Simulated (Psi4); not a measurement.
Si$_{2}$H$_{3}$OF: single-point calculation

System: Si$_{2}$H$_{3}$OF, SMILES F[Si]O[SiH3].
Method: MP2/def2-TZVP, RHF (Psi4 1.11).

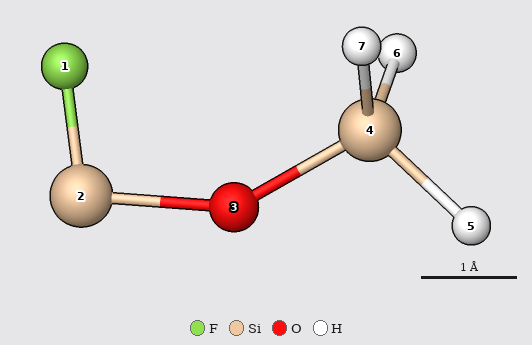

*The input geometry (ball-and-stick view, seen at a tilt; atoms are numbered from 1 in the order of the input).*

Bond lengths as drawn: F–Si 1.37 Å, H–Si 1.48 Å and O–Si 1.63 to 1.66 Å.

**Results in brief**

```csv
quantity,value
outcome,converged
total energy,−754.786536 hartree
SCF energy,−754.102388 hartree
MP2 energy,−754.786536 hartree
correlation energy,−0.684148 hartree
basis functions,154
HOMO of the SCF reference,−9.70 eV
LUMO of the SCF reference,1.88 eV
hardware,"1 thread of Intel Xeon @ 2.50GHz (Skylake/Cascade Lake), 96 GiB of memory available, shared host"
wall time,4.2 s
peak memory,0.29 GiB
```

**Input (input.in)**
```
memory 1600 mb

molecule {
  F      0.90541503    -3.55248102     2.70920019
  Si    -0.81012559    -4.09220192     0.83431408
  O     -1.01723957    -1.39178329    -0.63230236
  Si    -0.04837699     1.58188974    -0.76855161
  H     -1.33244589     2.79811747    -2.93946899
  H     -0.72886737     2.90602083     1.60626721
  H      2.72876452     1.65502214    -1.14007177
  units au
  symmetry c1
}

set globals {
  basis def2-TZVP
  num_frozen_docc 12
}

e, wfn = energy("mp2", return_wfn=True)
print_variables()
```

Launched with:
```bash
psi4 input.in input.out -n 1
```

**What the program printed**
```
Psi4 1.11 release

    SCF Algorithm Type (re)set to DF.

   => Loading Basis Set <=

    Name: DEF2-TZVP
    Role: ORBITAL
    Keyword: BASIS

         ---------------------------------------------------------
                                   SCF
                              RHF Reference
                        1 Threads,   1525 MiB Core
         ---------------------------------------------------------

  ==> Geometry <==

    Molecular point group: c1
    Full point group: C1

    Geometry (in Bohr), charge = 0, multiplicity = 1:

       Center              X                  Y                   Z               Mass
    ------------   -----------------  -----------------  -----------------  -----------------
         F            1.143944941090    -1.928920882363     2.276043010094    18.998403162730
         SI          -0.571595678910    -2.468641782363     0.401156900094    27.976926534650
         O           -0.778709658910     0.231776847637    -1.065459539906    15.994914619570
         SI           0.190152921090     3.205449877637    -1.201708789906    27.976926534650
         H           -1.093915978910     4.421677607637    -3.372626169906     1.007825032230
         H           -0.490337458910     4.529580967637     1.173110030094     1.007825032230
         H            2.967294431090     3.278582277637    -1.573228949906     1.007825032230

  Running in c1 symmetry.

  Rotational constants: A =      0.49418  B =      0.08583  C =      0.07507 [cm^-1]
  Rotational constants: A =  14815.14100  B =   2573.14385  C =   2250.39653 [MHz]
  Nuclear repulsion =  220.042184647529780

  Charge       = 0
  Multiplicity = 1
  Electrons    = 48
  Nalpha       = 24
  Nbeta        = 24

  ==> Algorithm <==

  SCF Algorithm Type is DF.
  DIIS enabled.
  MOM disabled.
  Fractional occupation disabled.
  Guess Type is SAD.
  Energy threshold   = 1.00e-08
  Density threshold  = 1.00e-08
  Integral threshold = 1.00e-12

  ==> Primary Basis <==

  Basis Set: DEF2-TZVP
    Blend: DEF2-TZVP
    Number of shells: 60
    Number of basis functions: 154
    Number of Cartesian functions: 174
    Spherical Harmonics?: true
    Max angular momentum: 3

   => Loading Basis Set <=

    Name: (DEF2-TZVP AUX)
    Role: JKFIT
    Keyword: DF_BASIS_SCF

  ==> Integral Setup <==

  DFHelper Memory: AOs need 0.085 GiB; user supplied 1.118 GiB.
  SCF_SUBTYPE=INCORE selected. In-core MEM_DF algorithm will be used.
  Using in-core AOs.

  ==> MemDFJK: Density-Fitted J/K Matrices <==

    J tasked:                   Yes
    K tasked:                   Yes
    wK tasked:                   No
    Memory [MiB]:              1144
    Algorithm:                 Core
    Schwarz Cutoff:           1E-12
    Mask sparsity (%):       4.0479
    Fitting Condition:        1E-10

   => Auxiliary Basis Set <=

  Basis Set: (DEF2-TZVP AUX)
    Blend: DEF2-UNIVERSAL-JKFIT
    Number of shells: 144
    Number of basis functions: 464
    Number of Cartesian functions: 556
    Spherical Harmonics?: true
    Max angular momentum: 4

  Minimum eigenvalue in the overlap matrix is 1.9787234924E-03.
  Reciprocal condition number of the overlap matrix is 3.4803186441E-04.
    Using symmetric orthogonalization.

  ==> Pre-Iterations <==

  SCF Guess: Superposition of Atomic Densities via on-the-fly atomic UHF (no occupation information).

   -------------------------
    Irrep   Nso     Nmo
   -------------------------
     A        154     154
   -------------------------
    Total     154     154
   -------------------------

  ==> Iterations <==

                           Total Energy        Delta E     RMS |[F,P]|

   @DF-RHF iter SAD:  -753.30564266794067   -7.53306e+02   0.00000e+00
   @DF-RHF iter   1:  -753.98532610546226   -6.79683e-01   3.63806e-03 DIIS/ADIIS
   @DF-RHF iter   2:  -754.05859267408721   -7.32666e-02   2.35217e-03 DIIS/ADIIS
   @DF-RHF iter   3:  -754.10095039725877   -4.23577e-02   3.01046e-04 DIIS/ADIIS
   @DF-RHF iter   4:  -754.10223982536695   -1.28943e-03   9.69006e-05 DIIS
   @DF-RHF iter   5:  -754.10237667522244   -1.36850e-04   2.63782e-05 DIIS
   @DF-RHF iter   6:  -754.10238705934887   -1.03841e-05   6.02698e-06 DIIS
   @DF-RHF iter   7:  -754.10238812850946   -1.06916e-06   9.92473e-07 DIIS
   @DF-RHF iter   8:  -754.10238815768696   -2.91775e-08   2.05791e-07 DIIS
   @DF-RHF iter   9:  -754.10238815901516   -1.32820e-09   4.69740e-08 DIIS
   @DF-RHF iter  10:  -754.10238815908178   -6.66205e-11   9.52704e-09 DIIS
  Energy and wave function converged.

  ==> Post-Iterations <==

    Orbital Energies [Eh]
    ---------------------

    Doubly Occupied:

       1A    -68.800663     2A    -68.796888     3A    -26.330998
       4A    -20.558179     5A     -6.150200     6A     -6.146304
       7A     -4.258326     8A     -4.253418     9A     -4.252856
      10A     -4.252817    11A     -4.250973    12A     -4.250473
      13A     -1.695389    14A     -1.339223    15A     -0.838015
      16A     -0.772229    17A     -0.749419    18A     -0.745942
      19A     -0.631083    20A     -0.570051    21A     -0.566690
      22A     -0.470589    23A     -0.470541    24A     -0.356403

    Virtual:

      25A      0.069251    26A      0.116073    27A      0.139866
      28A      0.166466    29A      0.167584    30A      0.177293
      31A      0.200226    32A      0.272006    33A      0.279924
      34A      0.287711    35A      0.309209    36A      0.352015
      37A      0.365681    38A      0.388456    39A      0.391338
      40A      0.401255    41A      0.432183    42A      0.447448
      43A      0.471614    44A      0.483368    45A      0.504373
      46A      0.550990    47A      0.588504    48A      0.633757
      49A      0.662134    50A      0.704031    51A      0.727267
      52A      0.748387    53A      0.797399    54A      0.808753
      55A      0.822338    56A      0.829462    57A      0.871673
      58A      0.947174    59A      1.021135    60A      1.103630
      61A      1.125384    62A      1.135732    63A      1.148183
      64A      1.168012    65A      1.181857    66A      1.202206
      67A      1.203357    68A      1.206601    69A      1.223928
      70A      1.246350    71A      1.264750    72A      1.290911
      73A      1.299173    74A      1.323210    75A      1.355611
      76A      1.381783    77A      1.385380    78A      1.450586
      79A      1.474170    80A      1.492777    81A      1.525416
      82A      1.550057    83A      1.558868    84A      1.606001
      85A      1.618718    86A      1.664666    87A      1.776156
      88A      1.800919    89A      1.886838    90A      2.002393
      91A      2.034353    92A      2.074391    93A      2.130029
      94A      2.135552    95A      2.246092    96A      2.256439
      97A      2.318242    98A      2.327479    99A      2.369468
     100A      2.441497   101A      2.501512   102A      2.531379
     103A      2.598314   104A      2.683476   105A      2.724771
     106A      2.799764   107A      2.854484   108A      2.895949
     109A      2.988499   110A      3.006568   111A      3.143428
     112A      3.155954   113A      3.205398   114A      3.301935
     115A      3.767824   116A      3.773946   117A      3.874938
     118A      3.968012   119A      4.262018   120A      4.973160
     121A      5.573485   122A      5.583004   123A      5.633039
     124A      5.665949   125A      5.755092   126A      5.787115
     127A      5.865861   128A      6.610684   129A      6.747525
     130A      6.761640   131A      6.863047   132A      6.915998
     133A      6.953654   134A      7.055846   135A      7.190011
     136A      7.207966   137A      7.256816   138A      7.334005
     139A      7.337655   140A      7.346136   141A      7.389391
     142A      7.403988   143A      7.482429   144A      7.574959
     145A      7.669941   146A      8.921407   147A      8.962083
     148A      9.244941   149A      9.297538   150A      9.544562
     151A     11.600856   152A     11.700024   153A     45.211858
     154A     58.886172

    Final Occupation by Irrep:
              A
    DOCC [    24 ]
    NA   [    24 ]
    NB   [    24 ]

  @DF-RHF Final Energy:  -754.10238815908178

   => Energetics <=

    Nuclear Repulsion Energy =            220.0421846475297798
    One-Electron Energy =               -1485.2738086125125392
    Two-Electron Energy =                 511.1292358059008052
    Total Energy =                       -754.1023881590817837

Computation Completed

Properties will be evaluated at   0.000000,   0.000000,   0.000000 [a0]

Properties computed using the SCF density matrix

 Multipole Moments:

 ------------------------------------------------------------------------------------
     Multipole            Electronic (a.u.)      Nuclear  (a.u.)        Total (a.u.)
 ------------------------------------------------------------------------------------

 L = 1.  Multiply by 2.5417464519 to convert [e a0] to [Debye]
 Dipole X            :          0.1219798            0.1086696            0.2306493
 Dipole Y            :         -6.7149308            7.0390810            0.3241503
 Dipole Z            :          3.1591233           -3.0197608            0.1393625
 Magnitude           :                                                    0.4215382

 ------------------------------------------------------------------------------------

	total time  =          2 seconds =       0.03 minutes

  //>>>>>>>>>>>>>>>>>>>>>>>>>>>>>>>>>>>//
  //               DFMP2               //
  //<<<<<<<<<<<<<<<<<<<<<<<<<<<<<<<<<<<//

   => Loading Basis Set <=

    Name: (DEF2-TZVP AUX)
    Role: RIFIT
    Keyword: DF_BASIS_MP2

	 --------------------------------------------------------
	                          DF-MP2
	      2nd-Order Density-Fitted Moller-Plesset Theory
	              RMP2 Wavefunction,   1 Threads

	 --------------------------------------------------------

   => Auxiliary Basis Set <=

  Basis Set: (DEF2-TZVP AUX)
    Blend: DEF2-TZVP-RI
    Number of shells: 123
    Number of basis functions: 423
    Number of Cartesian functions: 530
    Spherical Harmonics?: true
    Max angular momentum: 4

	 --------------------------------------------------------
	                 NBF =   154, NAUX =   423
	 --------------------------------------------------------
	   CLASS    FOCC     OCC    AOCC    AVIR     VIR    FVIR
	   PAIRS      12      24      12     130     130       0
	 --------------------------------------------------------

	-----------------------------------------------------------
	 ==================> DF-MP2 Energies <====================
	-----------------------------------------------------------
	 Reference Energy          =    -754.1023881590817837 [Eh]
	 Singles Energy            =      -0.0000000000000000 [Eh]
	 Same-Spin Energy          =      -0.1621827664681390 [Eh]
	 Opposite-Spin Energy      =      -0.5219648994674361 [Eh]
	 Correlation Energy        =      -0.6841476659355751 [Eh]
	 Total Energy              =    -754.7865358250173813 [Eh]
	-----------------------------------------------------------
	 ================> DF-SCS-MP2 Energies <==================
	-----------------------------------------------------------
	 SCS Same-Spin Scale       =       0.3333333333333333 [-]
	 SCS Opposite-Spin Scale   =       1.2000000000000000 [-]
	 SCS Same-Spin Energy      =      -0.0540609221560463 [Eh]
	 SCS Opposite-Spin Energy  =      -0.6263578793609232 [Eh]
	 SCS Correlation Energy    =      -0.6804188015169695 [Eh]
	 SCS Total Energy          =    -754.7828069605988048 [Eh]
	-----------------------------------------------------------

	total time  =          0 seconds =       0.00 minutes

  Variable Map:
  ----------------------------------------------------------------------------
  "CURRENT CORRELATION ENERGY"           =>      -0.684147665936
  "CURRENT ENERGY"                       =>    -754.786535825017
  "CURRENT REFERENCE ENERGY"             =>    -754.102388159082
  "CUSTOM SCS-MP2 CORRELATION ENERGY"    =>      -0.680418801517
  "CUSTOM SCS-MP2 TOTAL ENERGY"          =>    -754.782806960599
  "DD SOLVATION ENERGY"                  =>       0.000000000000
  "HF KINETIC ENERGY"                    =>     754.697526930260
  "HF POTENTIAL ENERGY"                  =>   -1508.799915089342
  "HF TOTAL ENERGY"                      =>    -754.102388159082
  "HF VIRIAL RATIO"                      =>       1.999211420801
  "MP2 CORRELATION ENERGY"               =>      -0.684147665936
  "MP2 DOUBLES ENERGY"                   =>      -0.684147665936
  "MP2 OPPOSITE-SPIN CORRELATION ENERGY" =>      -0.521964899467
  "MP2 SAME-SPIN CORRELATION ENERGY"     =>      -0.162182766468
  "MP2 SINGLES ENERGY"                   =>      -0.000000000000
  "MP2 TOTAL ENERGY"                     =>    -754.786535825017
  "NUCLEAR REPULSION ENERGY"             =>     220.042184647530
  "ONE-ELECTRON ENERGY"                  =>   -1485.273808612513
  "PCM POLARIZATION ENERGY"              =>       0.000000000000
  "PE ENERGY"                            =>       0.000000000000
  "SCF ITERATION ENERGY"                 =>    -754.102388159082
  "SCF ITERATIONS"                       =>      10.000000000000
  "SCF TOTAL ENERGY"                     =>    -754.102388159082
  "SCS-MP2 CORRELATION ENERGY"           =>      -0.680418801517
  "SCS-MP2 TOTAL ENERGY"                 =>    -754.782806960599
  "TWO-ELECTRON ENERGY"                  =>     511.129235805901

  Array Variable Map:
  ----------------------------------------------------------------------------
  "CURRENT DIPOLE"                       =>       0.230649333335 ... 0.139362544660 1 by 3
  "SCF DIPOLE"                           =>       0.230649333335 ... 0.139362544660 1 by 3
  "SCF TOTAL ENERGIES"                   =>    -753.305642667941 ... -754.102388159082 1 by 11

    Psi4 run time: 0:00:02.79
```

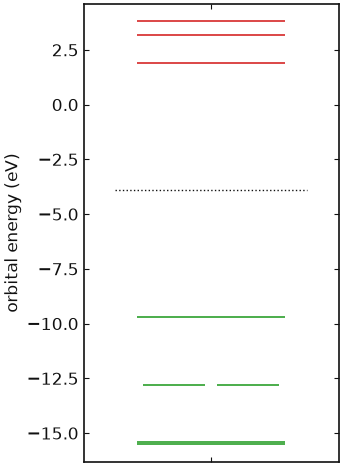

*Orbital energies near the frontier (SCF reference); the dotted line parts filled from empty levels, and levels within 0.02 eV of each other stand side by side.*

Highest filled −9.70 eV, lowest empty 1.88 eV, 11.58 eV apart.
